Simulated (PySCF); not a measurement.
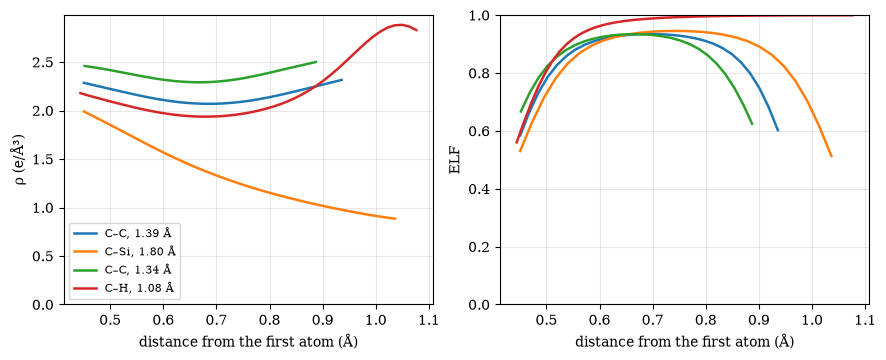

The picture shows: C4H9Si2 (SMILES C=C/C([SiH3])=C/[SiH2]) (doublet). Total electron density and ELF along straight lines between neighbouring atoms. The curves leave out the atomic cores.

Geometry: GFN2-xTB.

All numbers below come from PySCF 2.14.0, density-fitted response routines, UKS B3LYP, pcH-1 on C H Si, non-relativistic, mean-field spin-orbit, GIAO.

```xyz
15

C    -0.6689   -0.5304    2.4499
C    -0.9879    0.0739    1.2983
C    -0.2063    0.0802    0.0953
Si    1.4291   -0.8414    0.0809
C    -0.7178    0.7731   -0.9907
Si   -0.0828    1.0356   -2.6567
H     0.2447   -1.0863    2.5703
H    -1.3178   -0.4820    3.3078
H    -1.9285    0.6171    1.2547
H     2.3373   -0.3271    1.1145
H     1.2249   -2.2799    0.3008
H     2.0908   -0.6741   -1.2183
H    -1.6822    1.2564   -0.8228
H    -0.8863    1.8484   -3.5590
H     1.1475    0.5444   -3.2468
```

Q: What can be read from the curves?

A: C–C (1.39 Å): ρ is about 2.1 e/Å³ halfway; the ELF peaks at about 0.95 between the atoms (a covalent bond).
C–Si (1.80 Å): the density is about 1 e/Å³ at the midpoint; the ELF peaks at about 0.95 between the atoms: a shared electron pair.
C–C (1.34 Å): ρ is about 2.3 e/Å³ halfway; the ELF peaks at about 0.95 between the atoms: a short, multiple covalent bond.
C–H (1.08 Å): the density is about 2 e/Å³ at the midpoint; the ELF climbs to about 1 towards the hydrogen, as it does in any bond to H: an ordinary covalent bond to hydrogen.

The PySCF run behind this (15 atoms in its input) took 72 s of wall time on one thread of Arm Neoverse V1, with a peak memory of 0.96 GiB. The host was shared, so the time is rough.
